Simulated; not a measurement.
CuF₃: geometry relaxation (part 1 of 3)

CuF₃ (Pm-3m, 8 atoms in the cell), computed with DFT, PBE, plane waves, PAW, spin-polarised.

The structure is a generated one, with these elements put on the sites of a known structure type; it need not be a known phase. Figures and captions count atoms from 1; the log counts them from 0 in places.

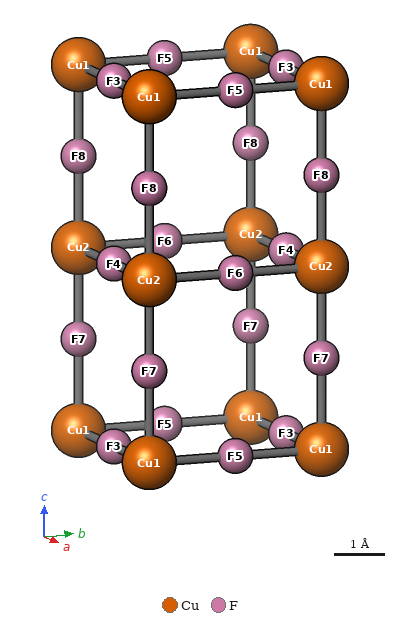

Figure 1. The input geometry (ball-and-stick view of the cell of the calculation, seen slightly off an axis; atoms are numbered from 1 in the order of the input). Near neighbours in the crystal (not all of them lie inside the picture): Cu has 6 F at 1.89 Å; F has 2 Cu at 1.89 Å.

Input file
```yaml
crystal:
  lattice:
    - [3.78159965, 0.0, 0.0]
    - [0.0, 3.78159965, 0.0]
    - [0.0, 0.0, 7.5631993]
  atoms:
    - { symbol: Cu, position: [0.0, 0.0, 0.0] }
    - { symbol: Cu, position: [0.0, 0.0, 0.5] }
    - { symbol: F, position: [0.5, 0.0, 0.0] }
    - { symbol: F, position: [0.5, 0.0, 0.5] }
    - { symbol: F, position: [0.0, 0.5, 0.0] }
    - { symbol: F, position: [0.0, 0.5, 0.5] }
    - { symbol: F, position: [0.0, 0.0, 0.25] }
    - { symbol: F, position: [0.0, 0.0, 0.75] }
kpoints:
  mp_grid: { grid: [5, 5, 3], shift: [0, 0, 0] }
magnetization:
  spin_polarized: true
scf:
  occupations: { method: fermi_dirac, width: 0.0308 }
  convergence: { dr2_threshold: 1.0e-09 }
  lower_state_search: standard
hamiltonian:
  pseudopotentials: { kind: paw }
  xc: pbe
basis:
  ecutwfc: 420
output:
  forces: true
  stress: true
  eigenvalues: true
relax:
  max_steps: 40
  cell: {}
```

Hardware: 1 thread of an Arm (aarch64) CPU, shared host.

Launched with:
```bash
dft run input.yaml --threads 1 --pin off --max-ram 2560MiB --backend cpu --events-out ev --progress --plain --runs-dir out
```

Log
```
Warning: relax.cell: scf.convergence.dr2_threshold = 1e-9 eV is looser than the 8e-10 eV advised for a relaxation that steers and ends on the stress (1e-10 eV for each atom of the cell: 8). What an SCF threshold leaves in a stress goes as its square root, and in the free energy as the threshold itself, and one threshold admits the most on a small cell: of the crystals measured, under no hybrid functional and no lock of the moments, on runs that ended without the residual-converged pass, on stresses that held no estimate of that error, the worst erred by over 100 MPa in a component at 1e-7 eV an atom and by under 5 at 1e-10. Set scf.convergence.dr2_threshold to 8e-10 eV or tighter. The threshold is an SCF's pass mark: one that does not reach it within its budget of iterations ends unconverged, or closes short of it on a stop that the run arms, and scf.convergence.dr2_threshold's page says what that costs each kind of run
Engine: dft, aarch64-unknown-linux-gnu
Pseudopotentials: kind: paw
Pseudopotential: Cu, paw, valence charge 19, recommended cutoff 420 eV (normal), Cu.paw
Pseudopotential: F, paw, valence charge 7, recommended cutoff 420 eV (normal), F.paw
Functional definition: PBE
  parameter kappa = 0.804
  parameter beta = 0.06672455060314922
  exchange = pbe_x(kappa = kappa, mu = beta*pi^2/3)
  correlation = pbe_c(beta = beta)
Crystal: 8 atoms, lattice volume = 108.158 Å³
Basis set: ecut = 420 eV, 2065 PW (Γ), exchange–correlation on 54×54×108 points (8 copies of the dense FFT grid, shifted against one another)
Bands: 48, of which v1, the nominal top of the filled ones, is band 40 counted from 1 (39 counted from 0)
Symmetry: 32 space group operations
Space group: Pm-3m (ITA 221), of the structure as read, at distance tolerance 4.8e-5 Å
k-points: 12 of 75
Non-local potential: Cu, projectors of the file, l = 0: 3, l = 1: 2, l = 2: 3, l = 3: 1
Non-local potential: F, projectors of the file, l = 0: 2, l = 1: 2, l = 2: 1
PAW form: soft (Blöchl's): semilocal exchange-correlation on the pseudo side does not see the compensation charge
PAW one-centre angular grid: Cu, 590 points (default); XC on 64 Gauss nodes
PAW one-centre angular grid: F, 110 points (default); XC on 64 Gauss nodes
Initial density: superposition of atomic densities (chi_scale 0.1, normalization cell, long waves kept (reshape's long-wave potential 0.05 eV rms))
Initial wavefunctions: pseudopotential atomic-orbital guess
Functional: x = pbe(κ = 0.804, μ = 0.2195149727645171), c = pbe(β = 0.06672455060314922)
SCF iter   1: F=—  HF=-18101.002111 eV  |F-HF|=—  |Δ(HF+E_count)|=         —  Δρ=1.15e-1 (↑1.15e-1 ↓1.15e-1)  dr2=4.38e1  dr2_m=0.00e0  M=0.000 μB ∫|m|=0.000 μB  β_m=0.30  ethr=3.10e-3  ⟨swp⟩=6.7  Hψ=2169  notcnv=0
preconditioner: auto → none  [metal: Δε(μ)=0.043 eV  Ē_g=15.911 eV  σ=0.031 eV  W_gap=0.33  n_scr=38 (ndim 8)  ℏωp=28.6 eV  f_vac=0.293  D(μ)=9.61/eV (n_scr^D=116)  sad-step TF]
SCF iter   2: F=—  HF=-18093.844080 eV  |F-HF|=—  |Δ(HF+E_count)|=    7.16e0  Δρ=4.08e-2 (↑4.08e-2 ↓4.08e-2)  dr2=1.41e0  dr2_m=0.00e0  M=0.000 μB ∫|m|=0.000 μB  β_m=0.27  ethr=3.10e-3  ⟨swp⟩=3.5  Hψ=1460  notcnv=0  defer=23
SCF iter   3: F=—  HF=-18093.524975 eV  |F-HF|=—  |Δ(HF+E_count)|=   3.19e-1  Δρ=2.72e-2 (↑2.72e-2 ↓2.72e-2)  dr2=5.01e-1  dr2_m=0.00e0  M=0.000 μB ∫|m|=0.000 μB  β_m=0.50  ethr=1.77e-3  ⟨swp⟩=2.8  Hψ=1064  notcnv=0  defer=28
SCF iter   4: F=—  HF=-18094.232887 eV  |F-HF|=—  |Δ(HF+E_count)|=   7.08e-1  Δρ=1.29e-2 (↑1.29e-2 ↓1.29e-2)  dr2=3.89e-1  dr2_m=0.00e0  M=0.000 μB ∫|m|=0.000 μB  β_m=0.73  ethr=6.26e-4  ⟨swp⟩=2.8  Hψ=1236  notcnv=0  defer=29
SCF iter   5: F=—  HF=-18094.382223 eV  |F-HF|=—  |Δ(HF+E_count)|=   1.49e-1  Δρ=8.92e-3 (↑8.92e-3 ↓8.92e-3)  dr2=2.04e-1  dr2_m=0.00e0  M=0.000 μB ∫|m|=0.000 μB  β_m=0.66  ethr=4.86e-4  ⟨swp⟩=2.0  Hψ=874  notcnv=0  defer=29
SCF iter   6: F=—  HF=-18094.349125 eV  |F-HF|=—  |Δ(HF+E_count)|=   3.31e-2  Δρ=3.86e-3 (↑3.86e-3 ↓3.86e-3)  dr2=1.48e-2  dr2_m=0.00e0  M=0.000 μB ∫|m|=0.000 μB  β_m=0.47  ethr=2.55e-4  ⟨swp⟩=2.2  Hψ=913  notcnv=0  defer=29
SCF iter   7: F=—  HF=-18094.345614 eV  |F-HF|=—  |Δ(HF+E_count)|=   3.51e-3  Δρ=2.74e-3 (↑2.74e-3 ↓2.74e-3)  dr2=6.00e-3  dr2_m=0.00e0  M=0.000 μB ∫|m|=0.000 μB  β_m=0.51  ethr=1.85e-5  ⟨swp⟩=1.8  Hψ=623  notcnv=0  defer=29
SCF iter   8: F=—  HF=-18094.343307 eV  |F-HF|=—  |Δ(HF+E_count)|=   2.31e-3  Δρ=4.77e-4 (↑4.77e-4 ↓4.77e-4)  dr2=7.32e-4  dr2_m=0.00e0  M=0.000 μB ∫|m|=0.000 μB  β_m=0.41  ethr=7.50e-6  ⟨swp⟩=2.2  Hψ=953  notcnv=0  defer=29
SCF iter   9: F=—  HF=-18094.343167 eV  |F-HF|=—  |Δ(HF+E_count)|=   1.40e-4  Δρ=1.55e-4 (↑1.55e-4 ↓1.55e-4)  dr2=3.54e-5  dr2_m=0.00e0  M=0.000 μB ∫|m|=0.000 μB  β_m=0.55  ethr=9.15e-7  ⟨swp⟩=2.1  Hψ=899  notcnv=0  defer=29
SCF iter  10: F=—  HF=-18094.343193 eV  |F-HF|=—  |Δ(HF+E_count)|=   2.60e-5  Δρ=4.72e-5 (↑4.72e-5 ↓4.72e-5)  dr2=3.01e-6  dr2_m=0.00e0  M=0.000 μB ∫|m|=0.000 μB  β_m=0.73  ethr=4.42e-8  ⟨swp⟩=2.1  Hψ=953  notcnv=0  defer=29
SCF iter  11: F=—  HF=-18094.343197 eV  |F-HF|=—  |Δ(HF+E_count)|=   3.80e-6  Δρ=6.57e-6 (↑6.57e-6 ↓6.57e-6)  dr2=5.00e-8  dr2_m=0.00e0  M=0.000 μB ∫|m|=0.000 μB  β_m=0.80  ethr=3.77e-9  ⟨swp⟩=2.0  Hψ=866  notcnv=0  defer=29
SCF iter  12: F=—  HF=-18094.343197 eV  |F-HF|=—  |Δ(HF+E_count)|=   1.87e-8  Δρ=5.87e-7 (↑5.87e-7 ↓5.87e-7)  dr2=1.21e-9  dr2_m=0.00e0  M=0.000 μB ∫|m|=0.000 μB  β_m=0.78  ethr=6.25e-11  ⟨swp⟩=2.9  Hψ=1082  notcnv=0  defer=29
SCF iter  13: F=-18094.343197 eV  HF=-18094.343197 eV  |F-HF|=8.37e-11  |Δ(HF+E_count)|=  1.82e-11  Δρ=1.43e-7 (↑1.43e-7 ↓1.43e-7)  dr2=6.20e-11  dr2_m=0.00e0  M=0.000 μB ∫|m|=0.000 μB  ethr=1.25e-12  ⟨swp⟩=2.5  Hψ=1110  notcnv=0
SCF 1 converged in 13 iterations: F = -18094.343197 eV  dr2 = 6.20e-11
  greatest PAW one-centre occupation: 1.000 electrons in one spin orbital (limit 2), on the Cu atom at site 1 (counted from 0), in its partial waves of l = 0
Bands: 50, of which v1, the nominal top of the filled ones, is band 40 counted from 1 (39 counted from 0)
Starting moments: Σ|m| = 2 μB on 2 of 8 sites
SCF iter   1: F=—  HF=-18100.528128 eV  |F-HF|=—  |Δ(HF+E_count)|=         —  Δρ=1.74e-1 (↑6.53e-2 ↓1.74e-1)  dr2=4.34e1  dr2_m=4.07e0  M=0.276 μB ∫|m|=0.292 μB  β_m=0.30  ethr=3.10e-3  ⟨swp⟩=6.2  Hψ=4492  notcnv=0  defer=2
preconditioner: auto → none  [metal: Δε(μ)=0.034 eV  Ē_g=17.190 eV  σ=0.031 eV  W_gap=0.27  n_scr=38 (ndim 8)  ℏωp=28.6 eV  f_vac=0.293  D(μ)=10.70/eV (n_scr^D=150)  sad-step TF]
SCF iter   2: F=—  HF=-18093.680591 eV  |F-HF|=—  |Δ(HF+E_count)|=    6.85e0  Δρ=6.25e-2 (↑6.25e-2 ↓3.60e-2)  dr2=1.43e0  dr2_m=9.35e-1  M=0.587 μB ∫|m|=0.591 μB  β_m=0.30  ethr=3.10e-3  ⟨swp⟩=3.3  Hψ=2951  notcnv=0  defer=77
SCF iter   3: F=—  HF=-18093.433123 eV  |F-HF|=—  |Δ(HF+E_count)|=   2.47e-1  Δρ=3.49e-2 (↑3.49e-2 ↓3.34e-2)  dr2=4.14e-1  dr2_m=5.76e-1  M=0.565 μB ∫|m|=0.568 μB  β_m=0.30  ethr=1.79e-3  ⟨swp⟩=2.8  Hψ=2375  notcnv=0  defer=89
SCF iter   4: F=—  HF=-18094.425642 eV  |F-HF|=—  |Δ(HF+E_count)|=   9.93e-1  Δρ=2.78e-2 (↑2.78e-2 ↓8.35e-3)  dr2=6.49e-1  dr2_m=2.16e-1  M=0.579 μB ∫|m|=0.582 μB  β_m=0.30  ethr=5.18e-4  ⟨swp⟩=2.9  Hψ=2570  notcnv=0  defer=94
SCF iter   5: F=—  HF=-18094.257572 eV  |F-HF|=—  |Δ(HF+E_count)|=   1.68e-1  Δρ=2.04e-2 (↑2.04e-2 ↓5.05e-3)  dr2=2.32e-1  dr2_m=1.38e-1  M=0.559 μB ∫|m|=0.562 μB  β_m=0.30  ethr=5.18e-4  ⟨swp⟩=2.3  Hψ=1772  notcnv=0  defer=94
SCF iter   6: F=—  HF=-18094.293978 eV  |F-HF|=—  |Δ(HF+E_count)|=   3.64e-2  Δρ=1.58e-2 (↑1.58e-2 ↓3.88e-3)  dr2=1.38e-1  dr2_m=8.26e-2  M=0.542 μB ∫|m|=0.545 μB  β_m=0.30  ethr=2.91e-4  ⟨swp⟩=1.8  Hψ=1192  notcnv=0  defer=94
Mixer restart at iter 6: flushing history
spin-set hold released at iteration 6 (site moments contracting): the magnetisation degrees of freedom join the quasi-Newton model from the next iteration; the mixer history was flushed
SCF iter   7: F=—  HF=-18094.311805 eV  |F-HF|=—  |Δ(HF+E_count)|=   1.78e-2  Δρ=9.35e-3 (↑7.44e-3 ↓9.35e-3)  dr2=1.33e-2  dr2_m=6.25e-2  M=0.515 μB ∫|m|=0.519 μB  β_m=0.42  ethr=1.72e-4  ⟨swp⟩=2.3  Hψ=1707  notcnv=0  defer=94
SCF iter   8: F=—  HF=-18094.336494 eV  |F-HF|=—  |Δ(HF+E_count)|=   2.47e-2  Δρ=1.17e-2 (↑1.17e-2 ↓2.85e-3)  dr2=1.35e-1  dr2_m=2.48e-2  M=0.488 μB ∫|m|=0.492 μB  β_m=0.42  ethr=1.66e-5  ⟨swp⟩=2.3  Hψ=2481  notcnv=0  defer=91
SCF iter   9: F=—  HF=-18094.331315 eV  |F-HF|=—  |Δ(HF+E_count)|=   5.18e-3  Δρ=3.34e-3 (↑1.87e-3 ↓3.34e-3)  dr2=2.89e-3  dr2_m=6.53e-3  M=0.380 μB ∫|m|=0.385 μB  β_m=0.71  ethr=1.66e-5  ⟨swp⟩=2.4  Hψ=2122  notcnv=0  defer=91
SCF iter  10: F=—  HF=-18094.337429 eV  |F-HF|=—  |Δ(HF+E_count)|=   6.11e-3  Δρ=4.38e-3 (↑2.53e-3 ↓4.38e-3)  dr2=1.03e-2  dr2_m=9.25e-3  M=0.203 μB ∫|m|=0.210 μB  β_m=0.42  ethr=3.61e-6  ⟨swp⟩=2.1  Hψ=2028  notcnv=0  defer=88
SCF iter  11: F=-18094.323066 eV  HF=-18094.349018 eV  |F-HF|=2.60e-2  |Δ(HF+E_count)|=   1.16e-2  Δρ=3.54e-3 (↑2.81e-3 ↓3.54e-3)  dr2=2.71e-2  dr2_m=1.26e-3  M=0.048 μB ∫|m|=0.052 μB  β_m=0.10  ethr=3.61e-6  ⟨swp⟩=2.8  Hψ=2303  notcnv=0  defer=88
Symmetry: 16 space group operations
SCF iter   1: F=—  HF=-18100.532158 eV  |F-HF|=—  |Δ(HF+E_count)|=         —  Δρ=1.31e-1 (↑1.31e-1 ↓1.31e-1)  dr2=4.34e1  dr2_m=4.00e0  M=0.000 μB ∫|m|=0.256 μB  β_m=0.30  ethr=3.10e-3  ⟨swp⟩=6.2  Hψ=2256  notcnv=0
preconditioner: auto → none  [metal: Δε(μ)=0.031 eV  Ē_g=17.189 eV  σ=0.031 eV  W_gap=0.24  n_scr=38 (ndim 8)  ℏωp=28.6 eV  f_vac=0.293  D(μ)=9.87/eV (n_scr^D=116)  sad-step TF]
SCF iter   2: F=—  HF=-18093.690041 eV  |F-HF|=—  |Δ(HF+E_count)|=    6.84e0  Δρ=4.96e-2 (↑4.96e-2 ↓4.96e-2)  dr2=1.44e0  dr2_m=7.93e-1  M=0.000 μB ∫|m|=0.650 μB  β_m=0.30  ethr=3.10e-3  ⟨swp⟩=3.3  Hψ=1467  notcnv=0  defer=37
SCF iter   3: F=—  HF=-18093.441186 eV  |F-HF|=—  |Δ(HF+E_count)|=   2.49e-1  Δρ=3.36e-2 (↑3.36e-2 ↓3.36e-2)  dr2=4.13e-1  dr2_m=5.33e-1  M=0.000 μB ∫|m|=0.572 μB  β_m=0.30  ethr=1.80e-3  ⟨swp⟩=2.8  Hψ=1256  notcnv=0  defer=43
SCF iter   4: F=—  HF=-18094.437583 eV  |F-HF|=—  |Δ(HF+E_count)|=   9.96e-1  Δρ=1.92e-2 (↑1.92e-2 ↓1.92e-2)  dr2=6.53e-1  dr2_m=1.60e-1  M=0.000 μB ∫|m|=0.653 μB  β_m=0.30  ethr=5.16e-4  ⟨swp⟩=2.9  Hψ=1291  notcnv=0  defer=44
SCF iter   5: F=—  HF=-18094.258636 eV  |F-HF|=—  |Δ(HF+E_count)|=   1.79e-1  Δρ=1.43e-2 (↑1.43e-2 ↓1.43e-2)  dr2=2.23e-1  dr2_m=1.21e-1  M=0.000 μB ∫|m|=0.596 μB  β_m=0.30  ethr=5.16e-4  ⟨swp⟩=2.1  Hψ=906  notcnv=0  defer=44
SCF iter   6: F=—  HF=-18094.314357 eV  |F-HF|=—  |Δ(HF+E_count)|=   5.57e-2  Δρ=1.07e-2 (↑1.07e-2 ↓1.07e-2)  dr2=1.15e-1  dr2_m=7.55e-2  M=0.000 μB ∫|m|=0.570 μB  β_m=0.30  ethr=2.78e-4  ⟨swp⟩=2.0  Hψ=632  notcnv=0  defer=44
Mixer restart at iter 6: flushing history
spin-set hold released at iteration 6 (site moments contracting): the magnetisation degrees of freedom join the quasi-Newton model from the next iteration; the mixer history was flushed
SCF iter   7: F=—  HF=-18094.325527 eV  |F-HF|=—  |Δ(HF+E_count)|=   1.12e-2  Δρ=8.26e-3 (↑8.26e-3 ↓8.26e-3)  dr2=1.10e-2  dr2_m=6.08e-2  M=0.000 μB ∫|m|=0.527 μB  β_m=0.43  ethr=1.43e-4  ⟨swp⟩=2.2  Hψ=855  notcnv=0  defer=44
SCF iter   8: F=—  HF=-18094.344965 eV  |F-HF|=—  |Δ(HF+E_count)|=   1.94e-2  Δρ=7.79e-3 (↑7.79e-3 ↓7.79e-3)  dr2=1.14e-1  dr2_m=2.12e-2  M=0.000 μB ∫|m|=0.520 μB  β_m=0.43  ethr=1.38e-5  ⟨swp⟩=2.1  Hψ=1253  notcnv=0  defer=44
SCF iter   9: F=—  HF=-18094.338941 eV  |F-HF|=—  |Δ(HF+E_count)|=   6.02e-3  Δρ=2.10e-3 (↑2.10e-3 ↓2.10e-3)  dr2=3.99e-3  dr2_m=3.28e-3  M=0.000 μB ∫|m|=0.436 μB  β_m=0.71  ethr=1.38e-5  ⟨swp⟩=2.4  Hψ=1108  notcnv=0  defer=44
SCF iter  10: F=—  HF=-18094.340791 eV  |F-HF|=—  |Δ(HF+E_count)|=   1.85e-3  Δρ=1.60e-3 (↑1.60e-3 ↓1.60e-3)  dr2=2.97e-3  dr2_m=1.55e-3  M=0.000 μB ∫|m|=0.369 μB  β_m=0.75  ethr=4.99e-6  ⟨swp⟩=2.0  Hψ=920  notcnv=0  defer=44
SCF iter  11: F=—  HF=-18094.341387 eV  |F-HF|=—  |Δ(HF+E_count)|=   5.96e-4  Δρ=1.03e-3 (↑1.03e-3 ↓1.03e-3)  dr2=8.87e-4  dr2_m=7.23e-4  M=0.000 μB ∫|m|=0.311 μB  β_m=0.87  ethr=3.72e-6  ⟨swp⟩=2.1  Hψ=933  notcnv=0  defer=44
SCF iter  12: F=—  HF=-18094.342569 eV  |F-HF|=—  |Δ(HF+E_count)|=   1.18e-3  Δρ=7.53e-4 (↑7.53e-4 ↓7.53e-4)  dr2=1.16e-3  dr2_m=2.04e-4  M=0.000 μB ∫|m|=0.218 μB  β_m=0.80  ethr=1.11e-6  ⟨swp⟩=2.0  Hψ=1043  notcnv=0  defer=44
SCF iter  13: F=—  HF=-18094.342748 eV  |F-HF|=—  |Δ(HF+E_count)|=   1.79e-4  Δρ=6.15e-4 (↑6.15e-4 ↓6.15e-4)  dr2=7.59e-4  dr2_m=1.35e-4  M=0.000 μB ∫|m|=0.184 μB  β_m=0.28  ethr=1.11e-6  ⟨swp⟩=2.0  Hψ=1029  notcnv=0  defer=44
the input gives no starting moments: this run first made a single point of its starting geometry, with 2 SCFs from other starting moments behind it. This run's own SCFs start from that state's density, with no starting moments from it.
Initial density: read from a saved state, or passed on in memory by an earlier SCF of this step, an earlier step, the calling program or the single point that the run made first
Stability of the state it starts from, as read at its close in the collinear treatment: not read negative (a value of 1 − χ₀K of 0.39, by a stability probe under the symmetry group of the SCF that read it); nothing settles its magnetic order
iter 1 solved again at ethr=5.60e-8 eV; its pass at ethr=3.10e-3 eV (dr2=4.48e-5 eV) is discarded
SCF iter   1: F=—  HF=-18094.343192 eV  |F-HF|=—  |Δ(HF+E_count)|=         —  Δρ=1.72e-7 (↑1.72e-7 ↓1.72e-7)  dr2=4.28e-11  dr2_m=0.00e0  M=0.000 μB ∫|m|=0.000 μB  β_m=0.30  ethr=5.60e-8  ⟨swp⟩=3.0  Hψ=3928  notcnv=0
eigensolver tolerance schedule: the retry pair's looser diagonalisation over-reported the residual by 1046058.85 of it (diagonalisation noise at an unbounded share of the residual, at the tolerance the schedule requests for it); recorded, not acted on — ethr = c·dr2/N_el stays at c = 1.0e-1
preconditioner: auto → Resta (q_TF=auto, 2.595 Å⁻¹)  ε∞=4.5  [insulator: Δε(μ)=0.090 eV  Ē_g=15.249 eV  σ=0.031 eV  W_gap=0.60  n_scr=38 (ndim 8)  ℏωp=28.6 eV  f_vac=0.314  D(μ)=2.17/eV (n_scr^D=16)  ε∞_Penn≈4.5]
spin=Collinear: Resta preconditioning applied to the charge; magnetization (m = ρ↑ − ρ↓) channel mixes plain (no charge-response kernel on spin).
SCF iter   2: F=—  HF=-18094.343197 eV  |F-HF|=—  |Δ(HF+E_count)|=   4.87e-6  Δρ=1.08e-7 (↑1.08e-7 ↓1.08e-7)  dr2=2.27e-11  dr2_m=0.00e0  M=0.000 μB ∫|m|=0.000 μB  β_m=0.30  ethr=1.00e-12  ⟨swp⟩=8.7  Hψ=2527  notcnv=0
SCF iter   3: F=-18094.343197 eV  HF=-18094.343197 eV  |F-HF|=7.28e-12  |Δ(HF+E_count)|=  3.64e-12  Δρ=8.26e-8 (↑8.26e-8 ↓8.26e-8)  dr2=1.29e-11  dr2_m=0.00e0  M=0.000 μB ∫|m|=0.000 μB  ethr=1.00e-12  ⟨swp⟩=1.0  Hψ=1200  notcnv=0
SCF 2 converged in 3 iterations: F = -18094.343197 eV  dr2 = 1.29e-11
[... from here on the iterations of each SCF are left out, up to the last one ...]
relax step   1: F+E_penalty+E_count = -18094.34319695 eV  Δ(F+E_penalty+E_count) = +0.000e0 eV  max|allowed force component| = 2.019e-28 eV/Å  Δτ_max = 0.0000 Å  P = +0.619 GPa  Ω = 108.158 Å³  (3 SCF iters, accepted)
```

Cost: the run behind this (8 atoms in its input) took 83 s (wall time) on one thread (processor not recorded). The program was a development build.
